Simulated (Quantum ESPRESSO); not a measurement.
# Band extrema and thermoelectric coefficients of MgCdS2 (invented, alpha-NaFeO2 type), part 2 of 7

Aim: where do the bands of MgCdS2 (invented, alpha-NaFeO2 type) have their extrema, how heavy are electrons and holes, and what Seebeck coefficient follows?

Quantum ESPRESSO 7.5; DFT PBEsol, scalar-relativistic, plane waves, GBRV ultrasoft pseudopotentials.

So far, gap on the ground-state mesh (eV): step 2 (a first look on a coarse mesh) 1.30.

**3. Relaxing the structure**

Gaps and masses hang on the geometry, which is therefore relaxed at this level first.

relax.in reads:

```
 &control
    calculation='vc-relax',
    prefix='x',
    outdir='./tmp',
    pseudo_dir='./pseudo',
    tprnfor=.true.,
    tstress=.true.,
    forc_conv_thr=2.0d-05,
    etot_conv_thr=1.0d-07,
    nstep=40,
 /
 &system
    ibrav=0,
    nat=4,
    ntyp=3,
    ecutwfc=45.0,
    ecutrho=270.0,
    occupations='fixed',
    nbnd=19,
 /
 &electrons
    conv_thr=1.0d-11,
    mixing_beta=0.7,
    electron_maxstep=100,
 /
 &ions
 /
 &cell
    press_conv_thr=0.1,
 /
ATOMIC_SPECIES
 Mg     24.3050  Mg.upf
 Cd    112.4140  Cd.upf
 S      32.0600  S.upf
CELL_PARAMETERS angstrom
     1.891510750    1.092064241    6.177648000
    -1.891510750    1.092064241    6.177648000
     0.000000000   -2.184128481    6.177648000
ATOMIC_POSITIONS crystal
 Mg     0.000000000   0.000000000   0.000000000
 Cd     0.500000000   0.500000000   0.500000000
 S      0.250000000   0.250000000   0.250000000
 S      0.750000000   0.750000000   0.750000000
K_POINTS automatic
 9 9 9 0 0 0
```

Run with:

```bash
> OMP_NUM_THREADS=1 mpirun -n 4 pw.x -nk 4 -in relax.in > relax.out
```

Log:

```text
[banner, memory and clock lines left out]
Program PWSCF v.7.5

     Message from routine setup:
     using ibrav=0 with symmetry is DISCOURAGED, use correct ibrav instead

     G-vector sticks info

     bravais-lattice index     =            0
     lattice parameter (alat)  =      12.3822  a.u.
     unit-cell volume          =     516.6876 (a.u.)^3
     number of atoms/cell      =            4
     number of atomic types    =            3
     number of electrons       =        34.00
     number of Kohn-Sham states=           19
     kinetic-energy cutoff     =      45.0000  Ry
     charge density cutoff     =     270.0000  Ry
     scf convergence threshold =      1.0E-11
     mixing beta               =       0.7000
     number of iterations used =            8  plain     mixing
     energy convergence thresh.=      1.0E-07
     force convergence thresh. =      2.0E-05
     press convergence thresh. =      1.0E-01
     Exchange-correlation= SLA  PW   PSX  PSC
                           (   1   4  10   8   0   0   0)
     nstep                     =           40

     celldm(1)=  12.382214  celldm(2)=   0.000000  celldm(3)=   0.000000
     celldm(4)=   0.000000  celldm(5)=   0.000000  celldm(6)=   0.000000

     crystal axes: (cart. coord. in units of alat)
               a(1) = (   0.288675   0.166667   0.942809 )
               a(2) = (  -0.288675   0.166667   0.942809 )
               a(3) = (   0.000000  -0.333333   0.942809 )

     reciprocal axes: (cart. coord. in units 2 pi/alat)
               b(1) = (  1.732051  1.000000  0.353553 )
               b(2) = ( -1.732051  1.000000  0.353553 )
               b(3) = (  0.000000 -2.000000  0.353553 )

     PseudoPot. # 1 for Mg read from file:
     ./pseudo/Mg.upf
     Pseudo is Ultrasoft, Zval = 10.0
     Using radial grid of  821 points,  7 beta functions with:
                l(1) =   0
                l(2) =   0
                l(3) =   0
                l(4) =   1
                l(5) =   1
                l(6) =   2
                l(7) =   2
     Q(r) pseudized with  8 coefficients,  rinner =    1.200   1.200   1.200
                                                       1.200   1.200

     PseudoPot. # 2 for Cd read from file:
     ./pseudo/Cd.upf
     Pseudo is Ultrasoft + core correction, Zval = 12.0
     Using radial grid of  889 points,  6 beta functions with:
                l(1) =   0
                l(2) =   0
                l(3) =   1
                l(4) =   1
                l(5) =   2
                l(6) =   2
     Q(r) pseudized with  6 coefficients,  rinner =    1.000   1.000   1.000
                                                       1.000   1.000

     PseudoPot. # 3 for S  read from file:
     ./pseudo/S.upf
     Pseudo is Ultrasoft + core correction, Zval =  6.0
     Using radial grid of  907 points,  6 beta functions with:
                l(1) =   0
                l(2) =   0
                l(3) =   1
[...]
Q(r) pseudized with  8 coefficients,  rinner =    1.300   1.300   1.300
                                                       1.300   1.300

     atomic species   valence    mass     pseudopotential
     Mg               10.00    24.30500     Mg( 1.00)
     Cd               12.00   112.41400     Cd( 1.00)
     S                 6.00    32.06000     S ( 1.00)

     12 Sym. Ops., with inversion, found

   Cartesian axes

     site n.     atom                  positions (alat units)
         1        Mg     tau(   1) = (   0.0000000   0.0000000   0.0000000  )
         2        Cd     tau(   2) = (   0.0000000   0.0000000   1.4142136  )
         3        S      tau(   3) = (   0.0000000   0.0000000   0.7071068  )
         4        S      tau(   4) = (   0.0000000   0.0000000   2.1213203  )

     number of k points=    85
                       cart. coord. in units 2pi/alat
        k(    1) = (   0.0000000   0.0000000   0.0000000), wk =   0.0027435
        k(    2) = (   0.0000000  -0.2222222   0.0392837), wk =   0.0164609
        k(    3) = (   0.0000000  -0.4444444   0.0785674), wk =   0.0164609
        k(    4) = (   0.0000000  -0.6666666   0.1178511), wk =   0.0164609
        k(    5) = (   0.0000000  -0.8888889   0.1571348), wk =   0.0164609
        k(    6) = (  -0.1924501  -0.1111111   0.0785674), wk =   0.0164609
        k(    7) = (  -0.1924501  -0.3333333   0.1178511), wk =   0.0329218
        k(    8) = (  -0.1924501  -0.5555555   0.1571348), wk =   0.0329218
        k(    9) = (  -0.1924501  -0.7777778   0.1964186), wk =   0.0329218
        k(   10) = (  -0.1924501   1.0000000  -0.1178511), wk =   0.0329218
        k(   11) = (  -0.1924501   0.7777778  -0.0785674), wk =   0.0329218
        k(   12) = (  -0.1924501   0.5555555  -0.0392837), wk =   0.0329218
        k(   13) = (  -0.1924501   0.3333333  -0.0000000), wk =   0.0164609
        k(   14) = (  -0.3849002  -0.2222222   0.1571348), wk =   0.0164609
        k(   15) = (  -0.3849002  -0.4444444   0.1964186), wk =   0.0329218
        k(   16) = (  -0.3849002  -0.6666666   0.2357023), wk =   0.0329218
[...]
Dense  grid:    38953 G-vectors     FFT dimensions: (  72,  72,  72)

     Smooth grid:    21031 G-vectors     FFT dimensions: (  54,  54,  54)

     Initial potential from superposition of free atoms

     starting charge      33.1997, renormalised to      34.0000

     negative rho (up, down):  2.155E-02 0.000E+00
     Starting wfcs are   22 randomized atomic wfcs

     per-process dynamical memory:    85.1 Mb

     Self-consistent Calculation

     iteration #  1     ecut=    45.00 Ry     beta= 0.70
     Davidson diagonalization with overlap
     ethr =  1.00E-02,  avg # of iterations =  3.1

     Threshold (ethr) on eigenvalues was too large:
     Diagonalizing with lowered threshold

     Davidson diagonalization with overlap
     ethr =  9.12E-04,  avg # of iterations =  1.2

     negative rho (up, down):  2.113E-02 0.000E+00

     total energy              =    -287.81230134 Ry
     estimated scf accuracy    <       0.29299570 Ry

     iteration #  2     ecut=    45.00 Ry     beta= 0.70
     Davidson diagonalization with overlap
     ethr =  8.62E-04,  avg # of iterations =  2.1

     negative rho (up, down):  2.158E-02 0.000E+00

     total energy              =    -287.89559152 Ry
     estimated scf accuracy    <       0.07793709 Ry

     iteration #  3     ecut=    45.00 Ry     beta= 0.70
     Davidson diagonalization with overlap
     ethr =  2.29E-04,  avg # of iterations =  2.1

     negative rho (up, down):  2.163E-02 0.000E+00

     total energy              =    -287.91055025 Ry
[...]
estimated scf accuracy    <          2.3E-09 Ry

     iteration # 10     ecut=    45.00 Ry     beta= 0.70
     Davidson diagonalization with overlap
     ethr =  6.80E-12,  avg # of iterations =  7.7

     negative rho (up, down):  2.171E-02 0.000E+00

     total energy              =    -287.91524043 Ry
     estimated scf accuracy    <          1.2E-09 Ry

     iteration # 11     ecut=    45.00 Ry     beta= 0.70
     Davidson diagonalization with overlap
     ethr =  3.50E-12,  avg # of iterations =  2.0

     negative rho (up, down):  2.171E-02 0.000E+00

     total energy              =    -287.91524043 Ry
     estimated scf accuracy    <          9.2E-11 Ry

     iteration # 12     ecut=    45.00 Ry     beta= 0.70
     Davidson diagonalization with overlap
     ethr =  2.70E-13,  avg # of iterations =  5.4

     negative rho (up, down):  2.171E-02 0.000E+00

     total energy              =    -287.91524043 Ry
     estimated scf accuracy    <          3.5E-11 Ry

     iteration # 13     ecut=    45.00 Ry     beta= 0.70
     Davidson diagonalization with overlap
     ethr =  1.03E-13,  avg # of iterations =  2.1

     negative rho (up, down):  2.171E-02 0.000E+00

     total energy              =    -287.91524043 Ry
     estimated scf accuracy    <          7.1E-12 Ry

     iteration # 14     ecut=    45.00 Ry     beta= 0.70
     Davidson diagonalization with overlap
     ethr =  1.00E-13,  avg # of iterations =  2.0

     negative rho (up, down):  2.171E-02 0.000E+00

     total energy              =    -287.91524043 Ry
     estimated scf accuracy    <          2.2E-13 Ry

     iteration # 15     ecut=    45.00 Ry     beta= 0.70
     Davidson diagonalization with overlap
     ethr =  1.00E-13,  avg # of iterations =  1.0

     negative rho (up, down):  2.171E-02 0.000E+00

     End of self-consistent calculation

          k = 0.0000 0.0000 0.0000 (  2503 PWs)   bands (ev):

[...]
k = 0.0000-0.6721 0.1191 (  2580 PWs)   bands (ev):

[...]
k = 0.0000-0.8961 0.1588 (  2555 PWs)   bands (ev):

[...]
k =-0.5821 1.2322-0.0397 (  2551 PWs)   bands (ev):

[...]
k =-0.5821 1.0082-0.0000 (  2568 PWs)   bands (ev):

[...]
k =-0.7761 1.3442-0.0000 (  2550 PWs)   bands (ev):

[...]
k = 0.0000-0.0000 0.1191 (  2539 PWs)   bands (ev):

[...]
k = 0.0000-0.4481 0.1985 (  2581 PWs)   bands (ev):

[...]
k =-0.0000 0.6721-0.0000 (  2573 PWs)   bands (ev):

[...]
k =-0.1940 1.2322-0.0397 (  2563 PWs)   bands (ev):

[...]
k =-0.1940 1.0082-0.0000 (  2551 PWs)   bands (ev):

[...]
k =-0.3880-0.4481 0.3175 (  2575 PWs)   bands (ev):

[...]
k =-0.3880 1.3442-0.0000 (  2557 PWs)   bands (ev):

[...]
k =-0.5821-0.3361 0.3572 (  2566 PWs)   bands (ev):

[...]
k = 0.9701 0.1120-0.1985 (  2548 PWs)   bands (ev):

[...]
k = 0.7761 0.4481-0.1985 (  2559 PWs)   bands (ev):

[...]
k = 0.7761 0.2240-0.1588 (  2565 PWs)   bands (ev):

[...]
k = 0.5821 0.3361-0.1191 (  2562 PWs)   bands (ev):

[...]
k = 0.0000-0.0000 0.2382 (  2560 PWs)   bands (ev):

[...]
k =-0.0000-0.2240 0.2779 (  2582 PWs)   bands (ev):

[...]
k =-0.0000-0.4481 0.3175 (  2587 PWs)   bands (ev):

[...]
k =-0.0000 1.3442-0.0000 (  2562 PWs)   bands (ev):

[...]
k = 0.0000 1.1202 0.0397 (  2563 PWs)   bands (ev):

[...]
k = 0.0000 0.8961 0.0794 (  2564 PWs)   bands (ev):

[...]
k =-0.1940-0.1120 0.3175 (  2585 PWs)   bands (ev):

[...]
k =-0.1940-0.3361 0.3572 (  2583 PWs)   bands (ev):

[...]
k =-0.1940 1.2322 0.0794 (  2555 PWs)   bands (ev):

[...]
k =-0.1940 1.0082 0.1191 (  2558 PWs)   bands (ev):

[...]
k =-0.3880-0.2240 0.3969 (  2576 PWs)   bands (ev):

[...]
k =-0.3880 1.5683 0.0794 (  2572 PWs)   bands (ev):

[...]
k =-0.3880 1.3442 0.1191 (  2560 PWs)   bands (ev):

[...]
k =-0.3880 1.1202 0.1588 (  2555 PWs)   bands (ev):

[...]
k = 1.1641 0.6721-0.2382 (  2563 PWs)   bands (ev):

[...]
k = 1.1641 0.4481-0.1985 (  2559 PWs)   bands (ev):

[...]
k = 0.9701 0.5601-0.1588 (  2555 PWs)   bands (ev):

[...]
k = 0.0000-0.0000 0.3572 (  2563 PWs)   bands (ev):

[...]
k = 0.0000-0.2240 0.3969 (  2583 PWs)   bands (ev):

[...]
k =-0.0000 1.5683 0.0794 (  2580 PWs)   bands (ev):

[...]
7.2217  11.1653  12.8280

          k = 0.0000 1.3442 0.1191 (  2564 PWs)   bands (ev):

[...]
7.0952   9.9413  12.3630

          k =-0.1940-0.1120 0.4366 (  2586 PWs)   bands (ev):

[...]
7.4188  11.6316  12.1771

          k =-0.1940 1.6803 0.1191 (  2579 PWs)   bands (ev):

[...]
7.1276  11.5631  12.9279

          k =-0.1940 1.4562 0.1588 (  2580 PWs)   bands (ev):

   -67.0855 -34.0481 -34.0429 -34.0413  -4.5039  -4.3108  -0.1609  -0.1149
     0.0381   0.0619   0.1640   3.2759   4.2976   5.6391   5.8372   6.1791
     6.8704  10.6257  12.5877

          k = 1.3582 0.7841-0.1985 (  2577 PWs)   bands (ev):

   -67.0855 -34.0482 -34.0422 -34.0410  -4.6418  -4.5115  -0.1907  -0.1220
    -0.0055   0.0618   0.1277   3.6134   4.5611   5.7306   6.1188   6.2842
     7.3256  11.0250  12.6798

          k = 0.0000-0.0000 0.4763 (  2577 PWs)   bands (ev):

   -67.0856 -34.0485 -34.0405 -34.0405  -4.9691  -4.7445  -0.1875  -0.1875
    -0.1182   0.1075   0.1075   3.9009   4.6084   6.6914   6.6914   7.4449
     7.4449  11.4520  11.6097

          k = 0.0000 1.7923 0.1588 (  2592 PWs)   bands (ev):

   -67.0856 -34.0484 -34.0410 -34.0407  -4.8324  -4.7319  -0.1966  -0.1636
    -0.0850   0.0942   0.1068   4.0220   4.4842   6.2947   6.5139   6.9468
     7.4154  11.7556  12.2624

     highest occupied, lowest unoccupied level (ev):     7.4449    8.9059

!    total energy              =    -287.91524043 Ry
     estimated scf accuracy    <          4.3E-15 Ry

     The total energy is the sum of the following terms:
     one-electron contribution =    -118.82675544 Ry
     hartree contribution      =      76.46583185 Ry
     xc contribution           =     -72.58490926 Ry
     ewald contribution        =    -172.96940757 Ry

     convergence has been achieved in  15 iterations

     negative rho (up, down):  2.171E-02 0.000E+00

     Forces acting on atoms (cartesian axes, Ry/au):

     atom    1 type  1   force =    -0.00000000    0.00000000   -0.00000000
     atom    2 type  2   force =     0.00000000    0.00000000    0.00000000
     atom    3 type  3   force =     0.00000000   -0.00000000    0.00000891
     atom    4 type  3   force =    -0.00000000    0.00000000   -0.00000891

     Total force =     0.000013     Total SCF correction =     0.000000

     Computing stress (Cartesian axis) and pressure

     negative rho (up, down):  2.171E-02 0.000E+00
          total   stress  (Ry/bohr**3)                   (kbar)     P=        0.23
   0.00000111   0.00000000   0.00000000            0.16        0.00        0.00
  -0.00000000   0.00000111  -0.00000000           -0.00        0.16       -0.00
   0.00000000  -0.00000000   0.00000252            0.00       -0.00        0.37

     XML data file, charge density, pseudopotentials, collected wavefunctions
```

The job ended after 12 min (4 MPI ranks of Arm Neoverse V1, shared host; peak memory 0.16 GiB).

Relaxation path:

| step | energy less that of the first step (eV) | largest force (eV/Å) | volume (Å³) |
| --- | --- | --- | --- |
| 1 | 0.0000 | 0.5759 | 76.57 |
| 2 | -0.0174 | 0.4901 | 75.98 |
| 3 | -0.0358 | 0.3516 | 75.26 |
| 4 | -0.0492 | 0.1286 | 74.41 |
| 5 | -0.0507 | 0.0300 | 74.26 |
| 6 | -0.0509 | 0.0084 | 74.37 |
| 7 | -0.0510 | 0.0018 | 74.54 |
| 8 | -0.0510 | 0.0003 | 74.55 |
| 9 | -0.0510 | 0.0003 | 74.55 |
| 10 | -0.0503 | 0.0002 | 74.55 |

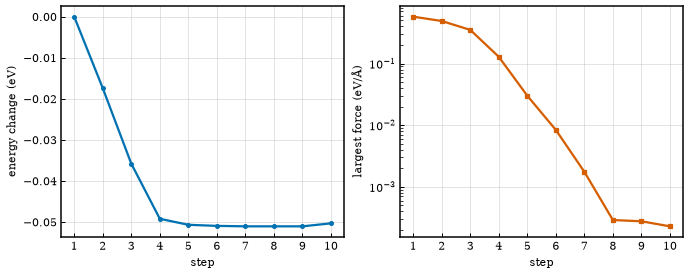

Energy and largest force along the relaxation.

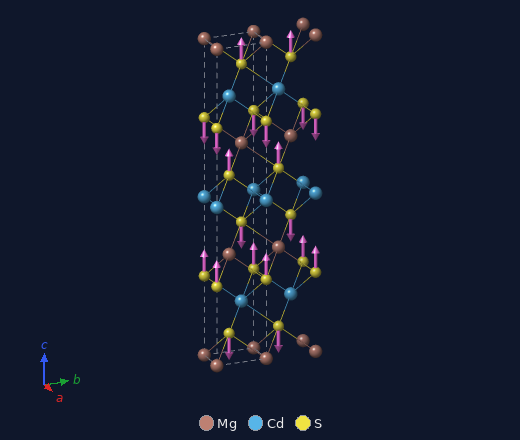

Displacements in the relaxation, exaggerated, measured against the changing cell; the longest in the cell stands for 0.07 Å. Bonds to atoms that aren't drawn are left out. 1×2×1 conventional cells are drawn. Some periodic images of atoms are drawn too.

| conventional cell, symmetrised | before | after | change |
| --- | --- | --- | --- |
| a (Å) | 3.783 | 3.752 | -0.8 % |
| b (Å) | 3.783 | 3.752 | -0.8 % |
| c (Å) | 18.533 | 18.342 | -1.0 % |
| volume (Å³/atom) | 19.14 | 18.64 | -2.6 % |

The atoms that moved most (Å, as changes of fractional coordinates times the final cell):

| atom | dx | dy | dz | length |
| --- | --- | --- | --- | --- |
| S4 | 0.000 | 0.000 | -0.069 | 0.069 |
| S3 | 0.000 | 0.000 | 0.069 | 0.069 |

Final coordinates:

```xyz
4
Lattice="1.8762 1.0832 6.1139 -1.8762 1.0832 6.1139 0.0000 -2.1664 6.1139" Properties=species:S:1:pos:R:3 pbc="T T T"
Mg    0.0000    0.0000    0.0000
Cd    0.0000    0.0000    9.1708
S     0.0000    0.0000    4.6546
S     0.0000    0.0000   13.6870
```

This step gave:

| Quantity | Value |
| --- | --- |
| free energy | -3917.2864 eV |
| energy per atom | -979.3216 eV |
| volume per atom | 18.64 Å³ |
| pressure | 0.02300 GPa |
| gap on the ground-state mesh | 1.461 eV |

The relaxation ends with a largest force of 2.3e-4 eV/Å.

[end of part 2 of 7]

[Launcher and loader lines and one remark on files are left out of these logs.]

[Logs are printed without paths, hosts, clocks, repeated set-up lines and the standing remarks that a program may print on its own settings, such as how far it seeks lower states.]

[Hosts, paths, dates, database ids (printed as entryN), source tags and the programs' standing remarks are cut or masked in the printed files.]
